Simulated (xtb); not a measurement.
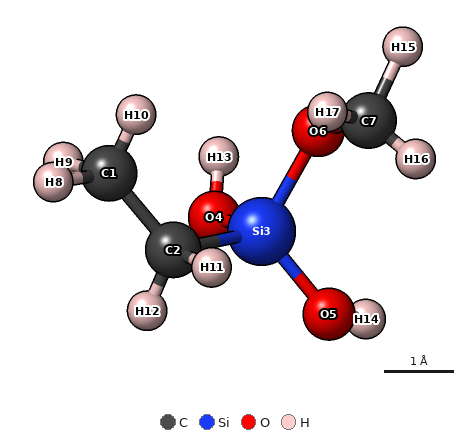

The structure as given in the input (ball-and-stick view, seen at a tilt; atoms are numbered from 1 in the order of the input). Bond lengths as drawn: C–C 1.48 Å, C–H 0.90 to 1.22 Å, C–O 1.41 Å, C–Si 1.81 Å, H–O 0.97 to 1.01 Å and O–Si 1.57 to 1.72 Å.

# Run report: C₃H₁₀O₃Si, geometry relaxation (part 1 of 5)

The run: geometry relaxation of C₃H₁₀O₃Si, SMILES CC[Si](O)(O)OC. Method and program: GFN2-xTB (xtb 6.7.1).

What the program printed
```
* xtb version 6.7.1
   ID    Z sym.   atoms
    1    6 C      1, 2, 7
    2   14 Si     3
    3    8 O      4-6
    4    1 H      8-17

           -------------------------------------------------
          |                Calculation Setup                |
           -------------------------------------------------

          program call               : xtb start.xyz -I input.inp --opt normal --gfn 2
          coordinate file            : start.xyz
          omp threads                :                     1

           -------------------------------------------------
          |                 G F N 2 - x T B                 |
           -------------------------------------------------

      * Hamiltonian:
        H0-scaling (s, p, d)           1.850000    2.230000    2.230000
        zeta-weighting                 0.500000
      * Dispersion:
        s8                             2.700000
        a1                             0.520000
        a2                             5.000000
        s9                             5.000000
      * Repulsion:
        kExp                           1.500000    1.000000
        rExp                           1.000000
      * Coulomb:
        alpha                          2.000000
        third order                    shell-resolved
        anisotropic                    true
        a3                             3.000000
        a5                             4.000000
        cn-shift                       1.200000
        cn-exp                         4.000000
        max-rad                        5.000000

          ...................................................
          :                      SETUP                      :
          :.................................................:
          :  # basis functions                  44          :
          :  # atomic orbitals                  43          :
          :  # shells                           25          :
          :  # electrons                        44          :
          :  max. iterations                   250          :
          :  Hamiltonian                  GFN2-xTB          :
          :  restarted?                      false          :
          :  GBSA solvation                  false          :
          :  PC potential                    false          :
          :  electronic temp.          300.0000000     K    :
          :  accuracy                    1.0000000          :
          :  -> integral cutoff          0.2500000E+02      :
          :  -> integral neglect         0.1000000E-07      :
          :  -> SCF convergence          0.1000000E-05 Eh   :
          :  -> wf. convergence          0.1000000E-03 e    :
          :  Broyden damping             0.4000000          :
          :  net charge                          0          :
          :  unpaired electrons                  0          :
          ...................................................

 iter      E             dE          RMSdq      gap      omega  full diag
   1    -25.7458111 -0.257458E+02  0.500E+00    9.10       0.0  T
   2    -25.8106644 -0.648534E-01  0.263E+00    8.10       1.0  T
   3    -25.8098867  0.777715E-03  0.113E+00    8.38       1.0  T
   4    -25.8162335 -0.634676E-02  0.409E-01    7.87       1.0  T
   5    -25.8179482 -0.171474E-02  0.150E-01    8.02       1.0  T
   6    -25.8179784 -0.301477E-04  0.390E-02    8.01       1.0  T
   7    -25.8179797 -0.128391E-05  0.160E-02    8.02       1.5  T
   8    -25.8179799 -0.282388E-06  0.664E-03    8.02       3.7  T
   9    -25.8179800 -0.501648E-07  0.340E-03    8.02       7.1  T
  10    -25.8179800 -0.130420E-08  0.138E-03    8.02      17.6  T
  11    -25.8179800 -0.527442E-08  0.467E-04    8.02      51.9  T
  12    -25.8179800 -0.602540E-10  0.197E-04    8.02     123.1  T

   *** convergence criteria satisfied after 12 iterations ***

         #    Occupation            Energy/Eh            Energy/eV
      -------------------------------------------------------------
         1        2.0000           -0.8096675             -22.0322
       ...           ...                  ...                  ...
        16        2.0000           -0.4728738             -12.8676
        17        2.0000           -0.4671614             -12.7121
        18        2.0000           -0.4539602             -12.3529
        19        2.0000           -0.4294674             -11.6864
        20        2.0000           -0.4189842             -11.4011
        21        2.0000           -0.4170200             -11.3477
        22        2.0000           -0.3900352             -10.6134 (HOMO)
        23                         -0.0954300              -2.5968 (LUMO)
        24                         -0.0853038              -2.3212
        25                         -0.0377772              -1.0280
        26                          0.0042564               0.1158
        27                          0.0355265               0.9667
       ...                                ...                  ...
        43                          0.9604561              26.1353
      -------------------------------------------------------------
                  HL-Gap            0.2946052 Eh            8.0166 eV
             Fermi-level           -0.2427326 Eh           -6.6051 eV

 SCC (total)                   0 d,  0 h,  0 min,  0.031 sec
 SCC setup                      ...        0 min,  0.000 sec (  0.757%)
 Dispersion                     ...        0 min,  0.000 sec (  0.645%)
 classical contributions        ...        0 min,  0.000 sec (  0.209%)
 integral evaluation            ...        0 min,  0.004 sec ( 12.769%)
 iterations                     ...        0 min,  0.015 sec ( 48.541%)
 molecular gradient             ...        0 min,  0.011 sec ( 35.523%)
 printout                       ...        0 min,  0.000 sec (  1.380%)

         :::::::::::::::::::::::::::::::::::::::::::::::::::::
         ::                     SUMMARY                     ::
         :::::::::::::::::::::::::::::::::::::::::::::::::::::
         :: total energy             -25.489055640757 Eh    ::
         :: gradient norm              0.415355711136 Eh/a0 ::
         :: HOMO-LUMO gap              8.016615119841 eV    ::
         ::.................................................::
         :: SCC energy               -25.817924122222 Eh    ::
         :: -> isotropic ES            0.093450461580 Eh    ::
         :: -> anisotropic ES         -0.000574213150 Eh    ::
         :: -> anisotropic XC          0.003354345998 Eh    ::
         :: -> dispersion             -0.011000808609 Eh    ::
         :: repulsion energy           0.328868481465 Eh    ::
         :: add. restraining           0.000000000000 Eh    ::
         :: total charge              -0.000000000000 e     ::
         :::::::::::::::::::::::::::::::::::::::::::::::::::::

      -----------------------------------------------------------
     |                   =====================                   |
     |                        A N C O P T                        |
     |                   =====================                   |
     |               Approximate Normal Coordinate               |
     |                Rational Function Optimizer                |
      -----------------------------------------------------------
      -----------------------------------------------------------
     |                   =====================                   |
     |                        A N C O P T                        |
     |                   =====================                   |
     |               Approximate Normal Coordinate               |
     |                Rational Function Optimizer                |
      -----------------------------------------------------------

          ...................................................
          :                      SETUP                      :
          :.................................................:
          :   optimization level            normal          :
          :   max. optcycles                   200          :
          :   ANC micro-cycles                  20          :
          :   degrees of freedom                45          :
          :.................................................:
          :   RF solver                   davidson          :
          :   write xtbopt.log                true          :
          :   linear?                        false          :
          :   energy convergence         0.5000000E-05 Eh   :
          :   grad. convergence          0.1000000E-02 Eh/α :
          :   maxmium RF displ.          1.0000000          :
          :   Hlow (freq-cutoff)         0.1000000E-01      :
          :   Hmax (freq-cutoff)         5.0000000          :
          :   S6 in model hess.         20.0000000          :
          ...................................................

generating ANC from exact Hessian ...
Using Lindh-Hessian (1995)
 Shifting diagonal of input Hessian by    7.1574718100102606E-003
 Lowest  eigenvalues of input Hessian
    0.000000    0.000000    0.000000    0.000000    0.000000    0.000000
    0.010000    0.012163    0.012700    0.014157    0.019019    0.020173
    0.032663    0.039197    0.039979    0.045151    0.051644    0.055408
 Highest eigenvalues
    1.428554    1.582076    1.610628    1.830641    1.912288    2.298873

........................................................................
.............................. CYCLE    1 ..............................
........................................................................

 iter      E             dE          RMSdq      gap      omega  full diag
   1    -25.8179800 -0.258180E+02  0.327E-05    8.02       0.0  T
   2    -25.8179800 -0.115818E-11  0.214E-05    8.02    1130.9  T
   3    -25.8179800  0.614619E-12  0.145E-05    8.02    1671.2  T
     SCC iter.                  ...        0 min,  0.005 sec
     gradient                   ...        0 min,  0.009 sec
 * total energy  :   -25.4890556 Eh     change       -0.1514948E-09 Eh
   gradient norm :     0.4153557 Eh/α   predicted     0.0000000E+00 (-100.00%)
   displ. norm   :     0.3504517 α      lambda       -0.1224212E+00
   maximum displ.:     0.1307440 α      in ANC's #36, #43, #35, ...

........................................................................
.............................. CYCLE    2 ..............................
........................................................................

 iter      E             dE          RMSdq      gap      omega  full diag
   1    -25.8163019 -0.258163E+02  0.572E-01    8.03       0.0  T
   2    -25.8165332 -0.231323E-03  0.355E-01    8.07       1.0  T
   3    -25.8164846  0.485724E-04  0.163E-01    8.03       1.0  T
   4    -25.8165522 -0.675888E-04  0.524E-02    8.08       1.0  T
   5    -25.8165711 -0.188885E-04  0.412E-02    8.06       1.0  T
   6    -25.8165745 -0.339676E-05  0.817E-03    8.06       3.0  T
   7    -25.8165746 -0.113125E-06  0.332E-03    8.06       7.3  T
   8    -25.8165746 -0.436167E-08  0.817E-04    8.06      29.7  T
   9    -25.8165746 -0.952394E-09  0.412E-04    8.06      58.8  T
     SCC iter.                  ...        0 min,  0.012 sec
     gradient                   ...        0 min,  0.009 sec
 * total energy  :   -25.5635634 Eh     change       -0.7450775E-01 Eh
   gradient norm :     0.1261038 Eh/α   predicted    -0.6872826E-01 (  -7.76%)
   displ. norm   :     0.2575257 α      lambda       -0.2178032E-01
   maximum displ.:     0.0952883 α      in ANC's #11, #16, #15, ...

........................................................................
.............................. CYCLE    3 ..............................
........................................................................

 iter      E             dE          RMSdq      gap      omega  full diag
   1    -25.8255058 -0.258255E+02  0.475E-01    8.02       0.0  T
   2    -25.8256236 -0.117770E-03  0.303E-01    8.06       1.0  T
   3    -25.8255897  0.338867E-04  0.123E-01    8.03       1.0  T
   4    -25.8256217 -0.320121E-04  0.355E-02    8.07       1.0  T
   5    -25.8256419 -0.202279E-04  0.270E-02    8.05       1.0  T
   6    -25.8256430 -0.112115E-05  0.592E-03    8.06       4.1  T
   7    -25.8256431 -0.617096E-07  0.221E-03    8.06      11.0  T
   8    -25.8256431 -0.187491E-08  0.552E-04    8.06      43.9  T
   9    -25.8256431 -0.676931E-09  0.369E-04    8.06      65.7  T
     SCC iter.                  ...        0 min,  0.011 sec
     gradient                   ...        0 min,  0.009 sec
 * total energy  :   -25.5766794 Eh     change       -0.1311599E-01 Eh
   gradient norm :     0.0336192 Eh/α   predicted    -0.1161238E-01 ( -11.46%)
   displ. norm   :     0.1491077 α      lambda       -0.2481953E-02
   maximum displ.:     0.0615255 α      in ANC's #11, #15, #7, ...

........................................................................
.............................. CYCLE    4 ..............................
........................................................................

 iter      E             dE          RMSdq      gap      omega  full diag
   1    -25.8204190 -0.258204E+02  0.267E-01    8.04       0.0  T
   2    -25.8204500 -0.310119E-04  0.176E-01    8.06       1.0  T
   3    -25.8204463  0.373685E-05  0.656E-02    8.05       1.0  T
   4    -25.8204471 -0.777188E-06  0.189E-02    8.07       1.3  T
   5    -25.8204532 -0.606200E-05  0.139E-02    8.06       1.7  T
   6    -25.8204535 -0.377076E-06  0.245E-03    8.06       9.9  T
   7    -25.8204535 -0.126068E-07  0.109E-03    8.06      22.2  T
   8    -25.8204535 -0.539792E-09  0.385E-04    8.06      63.0  T
   9    -25.8204535 -0.103707E-09  0.177E-04    8.06     136.8  T
     SCC iter.                  ...        0 min,  0.011 sec
     gradient                   ...        0 min,  0.009 sec
 * total energy  :   -25.5782024 Eh     change       -0.1523041E-02 Eh
   gradient norm :     0.0140282 Eh/α   predicted    -0.1268567E-02 ( -16.71%)
   displ. norm   :     0.1033646 α      lambda       -0.5625453E-03
   maximum displ.:     0.0427459 α      in ANC's #2, #15, #1, ...

........................................................................
.............................. CYCLE    5 ..............................
........................................................................

 iter      E             dE          RMSdq      gap      omega  full diag
   1    -25.8190058 -0.258190E+02  0.125E-01    8.05       0.0  T
   2    -25.8190153 -0.950238E-05  0.834E-02    8.06       1.0  T
   3    -25.8190151  0.167340E-06  0.342E-02    8.06       1.0  T
   4    -25.8190147  0.444974E-06  0.896E-03    8.06       2.7  T
   5    -25.8190161 -0.140133E-05  0.651E-03    8.06       3.7  T
   6    -25.8190161 -0.621505E-07  0.167E-03    8.06      14.5  T
   7    -25.8190161 -0.280410E-08  0.609E-04    8.06      39.8  T
   8    -25.8190161 -0.144684E-09  0.180E-04    8.06     134.7  T
     SCC iter.                  ...        0 min,  0.010 sec
     gradient                   ...        0 min,  0.008 sec
 * total energy  :   -25.5785603 Eh     change       -0.3579069E-03 Eh
   gradient norm :     0.0089161 Eh/α   predicted    -0.2842772E-03 ( -20.57%)
   displ. norm   :     0.1058366 α      lambda       -0.3054710E-03
   maximum displ.:     0.0497126 α      in ANC's #2, #5, #10, ...

........................................................................
.............................. CYCLE    6 ..............................
........................................................................

 iter      E             dE          RMSdq      gap      omega  full diag
   1    -25.8183174 -0.258183E+02  0.879E-02    8.05       0.0  T
   2    -25.8183206 -0.327272E-05  0.540E-02    8.05       1.0  T
   3    -25.8183205  0.168451E-06  0.155E-02    8.05       1.6  T
   4    -25.8183206 -0.148667E-06  0.519E-03    8.05       4.7  T
   5    -25.8183210 -0.387876E-06  0.368E-03    8.05       6.6  T
   6    -25.8183210 -0.103328E-07  0.200E-03    8.05      12.1  T
   7    -25.8183210 -0.628237E-09  0.486E-04    8.05      49.9  T
   8    -25.8183210 -0.173184E-09  0.166E-04    8.05     145.8  T
     SCC iter.                  ...        0 min,  0.009 sec
     gradient                   ...        0 min,  0.010 sec
 * total energy  :   -25.5787616 Eh     change       -0.2012923E-03 Eh
   gradient norm :     0.0079103 Eh/α   predicted    -0.1544459E-03 ( -23.27%)
   displ. norm   :     0.1064289 α      lambda       -0.2153212E-03
   maximum displ.:     0.0528050 α      in ANC's #5, #2, #10, ...
```

The xtb run behind this (17 atoms in its input) took 0.65 s of wall time on one thread of Intel Xeon at 2.5 GHz (Skylake/Cascade Lake). Command: `xtb start.xyz -I input.inp --opt normal --gfn 2 > start.out`. The host was shared with other jobs, which can slow a run.
